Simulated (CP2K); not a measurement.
# Inner-shell spectrum of N-methylacetamide, part 3 of 3

Where do the core excitations of N-methylacetamide lie (C K edge), and which settings decide that?

CP2K 2026.2; core excitations of N-methylacetamide by linear-response TDDFT with core-valence separation.

So far. Step 5 (Another functional, C K edge): Against PBEh(45%) in aug-cc-pVDZ, the leading lines move by +1.85 eV (C1, to 286.26), +1.99 eV (C3, to 285.31) and +2.06 eV (C4, to 285.84); the strength of C1's goes from 0.0106 to 0.0111. The next line of C1 over the strength cut lies 1.20 eV higher, against 0.73. Step 6 (GW2X on another functional, C K edge): Against PBEh(45%) in aug-cc-pVDZ, the leading lines move by +5.93 eV (C1, to 290.34), +6.04 eV (C3, to 289.36) and +6.06 eV (C4, to 289.84).

### Step 8. Full TDDFT, C K edge

Level of this step: core excitations by linear-response TDDFT with core-valence separation, all-electron GAPW, PBEh(45%) (CP2K).

Changed: the Tamm–Dancoff approximation dropped. The orbitals of the earlier run with this functional and basis are copied in, so most of the SCF is skipped.

run.inp reads:

```
&GLOBAL
  PROJECT mol
  RUN_TYPE ENERGY
  PRINT_LEVEL LOW
  PREFERRED_DIAG_LIBRARY SCALAPACK
&END GLOBAL
&FORCE_EVAL
  &DFT
    BASIS_SET_FILE_NAME EMSL_BASIS_SETS
    POTENTIAL_FILE_NAME POTENTIAL
    AUTO_BASIS RI_XAS MEDIUM
    CHARGE 0
    &MGRID
      CUTOFF 300
      REL_CUTOFF 50
      NGRIDS 5
    &END MGRID
    &QS
      METHOD GAPW
    &END QS
    &POISSON
      PERIODIC NONE
      PSOLVER WAVELET
    &END POISSON
    &SCF
      SCF_GUESS RESTART
      EPS_SCF 1.0E-07
      MAX_SCF 60
    &END SCF
    &XC
      &XC_FUNCTIONAL
        &HYB_GGA_XC_PBEH
          _BETA 0.45
        &END HYB_GGA_XC_PBEH
      &END XC_FUNCTIONAL
      &HF
        FRACTION 0.45
        &MEMORY
          MAX_MEMORY 3600
        &END MEMORY
      &END HF
    &END XC
    &XAS_TDP
      &DONOR_STATES
        DEFINE_EXCITED BY_INDEX
        ATOM_LIST 1 3 4
        STATE_TYPES 1s 1s 1s
        N_SEARCH 5
        LOCALIZE
      &END DONOR_STATES
      TAMM_DANCOFF F
      N_EXCITED 30
      GRID C 150 200
      &KERNEL
        RI_REGION 3
        &XC_FUNCTIONAL
          &HYB_GGA_XC_PBEH
            _BETA 0.45
          &END HYB_GGA_XC_PBEH
        &END XC_FUNCTIONAL
        &EXACT_EXCHANGE
          FRACTION 0.45
        &END EXACT_EXCHANGE
      &END KERNEL
    &END XAS_TDP
    &LOCALIZE
    &END LOCALIZE
  &END DFT
  &SUBSYS
    &CELL
      ABC 14 14 14
      PERIODIC NONE
    &END CELL
    &TOPOLOGY
      &CENTER_COORDINATES
      &END CENTER_COORDINATES
    &END TOPOLOGY
    &COORD
      C     1.899389    0.053078    0.190531
      N     0.536249   -0.388949   -0.062597
      C    -0.523877    0.479541   -0.000900
      C    -1.896428   -0.142018   -0.196906
      O    -0.365353    1.687635    0.208398
      H     2.054539    1.028217   -0.286119
      H     2.101861    0.166738    1.266480
      H     2.600903   -0.675501   -0.231548
      H     0.354085   -1.378075   -0.184849
      H    -2.429274   -0.132887    0.763720
      H    -1.862438   -1.174357   -0.569115
      H    -2.469654    0.476578   -0.897095
    &END COORD
    &KIND C
      BASIS_SET aug-cc-pVDZ
      POTENTIAL ALL
    &END KIND
    &KIND N
      BASIS_SET aug-cc-pVDZ
      POTENTIAL ALL
    &END KIND
    &KIND O
      BASIS_SET aug-cc-pVDZ
      POTENTIAL ALL
    &END KIND
    &KIND H
      BASIS_SET aug-cc-pVDZ
      POTENTIAL ALL
    &END KIND
  &END SUBSYS
&END FORCE_EVAL
```

Launch:

```bash
> OMP_NUM_THREADS=2 cp2k.psmp -i run.inp -o run.out
```

Numbers of over 12 decimals in the logs are rounded to 6 here.

Output:

```text
 [... SCF ...]
 Total energy:                                              -248.291276
 [...]
  # Start of calculations for donor state of type 1s for atom   3 of kind C
    The following localized MO(s) have been associated with the donor state(s)
    based on the overlap with the components of a minimal STO basis:
                                             Spin   MO index     overlap(sum)
                                                1          3          0.99821
[...]
Mulliken population analysis retricted to the associated MO(s) yields:
                                                  Spin  MO index     charge
                                                     1         4      0.995
    Calculations done:
    First singlet XAS excitation energy (eV):                284.406294
  !===========================================================================!
  !     End of TDDFPT driven X-rays absorption spectroscopy calculations      !
  !===========================================================================!
 ENERGY| Total FORCE_EVAL ( QS ) energy [hartree]           -248.291276
```

Run time: 25 s. Hardware: 2 threads of Arm Neoverse V2, shared host; peak memory 2 GiB.

Against PBEh(45%) in aug-cc-pVDZ, the leading lines move by 0.00 eV (C1, to 284.41), 0.00 eV (C3, to 283.32) and -0.01 eV (C4, to 283.77).

### Step 9. A changed run, C K edge

In this try the input is made faulty on purpose, to show what that does.

run.inp reads:

```
&GLOBAL
  PROJECT mol
  RUN_TYPE ENERGY
  PRINT_LEVEL LOW
  PREFERRED_DIAG_LIBRARY SCALAPACK
&END GLOBAL
&FORCE_EVAL
  &DFT
    BASIS_SET_FILE_NAME EMSL_BASIS_SETS
    POTENTIAL_FILE_NAME POTENTIAL
    AUTO_BASIS RI_XAS MEDIUM
    CHARGE 0
    &MGRID
      CUTOFF 300
      REL_CUTOFF 50
      NGRIDS 5
    &END MGRID
    &QS
      METHOD GAPW
    &END QS
    &POISSON
      PERIODIC NONE
      PSOLVER WAVELET
    &END POISSON
    &SCF
      SCF_GUESS ATOMIC
      EPS_SCF 1.0E-07
      MAX_SCF 3
    &END SCF
    &XC
      &XC_FUNCTIONAL
        &HYB_GGA_XC_PBEH
          _BETA 0.45
        &END HYB_GGA_XC_PBEH
      &END XC_FUNCTIONAL
      &HF
        FRACTION 0.45
        &MEMORY
          MAX_MEMORY 3600
        &END MEMORY
      &END HF
    &END XC
    &XAS_TDP
      &DONOR_STATES
        DEFINE_EXCITED BY_INDEX
        ATOM_LIST 1 3 4
        STATE_TYPES 1s 1s 1s
        N_SEARCH 5
        LOCALIZE
      &END DONOR_STATES
      TAMM_DANCOFF T
      N_EXCITED 30
      GRID C 150 200
      &KERNEL
        RI_REGION 3
        &XC_FUNCTIONAL
          &HYB_GGA_XC_PBEH
            _BETA 0.45
          &END HYB_GGA_XC_PBEH
        &END XC_FUNCTIONAL
        &EXACT_EXCHANGE
          FRACTION 0.45
        &END EXACT_EXCHANGE
      &END KERNEL
    &END XAS_TDP
    &LOCALIZE
    &END LOCALIZE
  &END DFT
  &SUBSYS
    &CELL
      ABC 14 14 14
      PERIODIC NONE
    &END CELL
    &TOPOLOGY
      &CENTER_COORDINATES
      &END CENTER_COORDINATES
    &END TOPOLOGY
    &COORD
      C     1.899389    0.053078    0.190531
      N     0.536249   -0.388949   -0.062597
      C    -0.523877    0.479541   -0.000900
      C    -1.896428   -0.142018   -0.196906
      O    -0.365353    1.687635    0.208398
      H     2.054539    1.028217   -0.286119
      H     2.101861    0.166738    1.266480
      H     2.600903   -0.675501   -0.231548
      H     0.354085   -1.378075   -0.184849
      H    -2.429274   -0.132887    0.763720
      H    -1.862438   -1.174357   -0.569115
      H    -2.469654    0.476578   -0.897095
    &END COORD
    &KIND C
      BASIS_SET aug-cc-pVDZ
      POTENTIAL ALL
    &END KIND
    &KIND N
      BASIS_SET aug-cc-pVDZ
      POTENTIAL ALL
    &END KIND
    &KIND O
      BASIS_SET aug-cc-pVDZ
      POTENTIAL ALL
    &END KIND
    &KIND H
      BASIS_SET aug-cc-pVDZ
      POTENTIAL ALL
    &END KIND
  &END SUBSYS
&END FORCE_EVAL
```

Output:

```text
[banner, memory and clock lines left out]
 [... set-up lines ...]
 [... banner ...]
 TOTAL NUMBERS AND MAXIMUM NUMBERS
  Total number of            - Atomic kinds:                                   4
                             - Atoms:                                         12
                             - Shell sets:                                    75
                             - Shells:                                        80
                             - Primitive Cartesian functions:                134
                             - Cartesian basis functions:                    188
                             - Spherical basis functions:                    178
  Maximum angular momentum of the orbital basis functions:                     2
 SCF PARAMETERS         Density guess:                                    ATOMIC
                        max_scf:                                               3
                        max_scf_history:                                       0
                        max_diis:                                              4
                        eps_scf:                                        1.00E-07
                        eps_scf_history:                                0.00E+00
                        eps_diis:                                       1.00E-01
                        eps_eigval:                                     1.00E-05
                        level_shift [a.u.]:                             0.000000
                        Mixing method:                           DIRECT_P_MIXING
                        No outer SCF
 Extrapolation method: initial_guess
 Number of electrons:                                                         40
 Number of occupied orbitals:                                                 20
 Number of molecular orbitals:                                                20
 Number of orbital functions:                                                178
 Number of independent orbital functions:                                    178
 SCF WAVEFUNCTION OPTIMIZATION
  Step     Update method      Time    Convergence         Total energy    Change
     1 P_Mix/Diag. 0.40E+00   12.3     0.51874817      -249.4905010101 -2.49E+02
     2 P_Mix/Diag. 0.40E+00    3.1     0.31996345      -248.8229183712  6.68E-01
     3 P_Mix/Diag. 0.40E+00    3.0     0.19555815      -248.5384290768  2.84E-01
  Leaving inner SCF loop after reaching     3 steps.
  Electronic density on regular grids:        -30.6998155434        9.3001844566
  Core density on regular grids:               40.0000000000       -0.0000000000
  Hard and soft densities (Lebedev):         -214.7882745416     -205.4880898543
  Total Rho_soft + Rho1_hard - Rho1_soft      -40.0000002307
  Total charge density (r-space):              -0.0000002307
  Total Rho_soft + Rho0_soft (g-space):        -0.0000002994
  Overlap energy of the core charge distribution:               5.75067e-06
  Self energy of the core charge distribution:               -217.921255
  Core Hamiltonian energy:                                    -33.246753
  Hartree energy:                                              77.400533
  Exchange-correlation energy:                                 -8.265895
  Hartree-Fock Exchange energy:                               -14.637270
  GAPW| Exc from hard and soft atomic rho1:                   -10.948359
  GAPW| local Eh = 1 center integrals:                        -40.919436
  Total energy:                                              -248.538429
 *******************************************************************************
 *   ___                                                                       *
 *  /   \                                                                      *
 * [ABORT]                                                                     *
 *  \___/     SCF run NOT converged. To continue the calculation regardless,   *
 *    |             please set the keyword IGNORE_CONVERGENCE_FAILURE.         *
 *  O/|                                                                        *
 * /| |                                                                        *
 * / \                                                            qs_scf.F:702 *
 *******************************************************************************
```

Wall time 21 s (2 threads); peak memory 1.9 GiB.

No converged result was reached; the numbers in the log don't describe the system.

The fault put into the input: the SCF is cut at three steps.

### Step 10. The C K edge level by level

```
           level  exact exchange (%)  C1 (eV)  C3 (eV)  C4 (eV)
       PBEh(45%)                  45   284.41   283.32   283.78
       BHandHLYP                  50   286.26   285.31   285.84
PBEh(45%) + GW2X                  45   290.94   289.79   290.23
BHandHLYP + GW2X                  50   290.34   289.36   289.84
```

Leading lines.

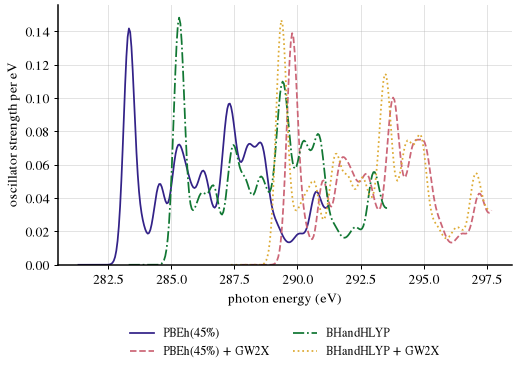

The spectrum at each level.

### Step 11. Results

| Quantity | Value |
| --- | --- |
| C 1s ionisation energy, PBEh(45%) + GW2X | C1 293.27, C3 295.27 and C4 292.54 eV |
| C K edge, leading lines, PBEh(45%) + GW2X | C1 290.94 eV, C3 289.79 eV and C4 290.23 eV |

**Reading.** With GW2X the ionisation energy of C1 follows the functional less (293.27 and 293.31 eV) than the term value does (2.33 and 2.97 eV). At the C K edge the leading line of C1 moves from 284.4 eV (PBEh(45%)) to 286.3 eV (BHandHLYP); with GW2X it lies at 290.9 eV (PBEh(45%)) and 290.3 eV (BHandHLYP). At PBEh(45%) + GW2X the leading lines run from C3 (bonded to C, N and O) to C1 (bonded to N and 3 H) over 1.15 eV. Lines are vertical, at one geometry, with no vibrational structure. GW2X ionisation energies and lines can be off by 1 to 2 eV either way, and a good line position may hide errors that cancel. These values hold no scalar relativity, about 0.1 eV for C 1s. Rydberg lines, and the discretised continuum above threshold, depend on the basis and the box.

[Banner, clock and machine lines of the logs are left out without a mark of their own.]

[Logs are printed without paths, hosts, clocks, repeated set-up lines and the standing remarks that a program may print on its own settings, such as how far it seeks lower states.]

[Hosts, paths, dates, database ids (printed as entryN), source tags and the programs' standing remarks are cut or masked in the printed files.]
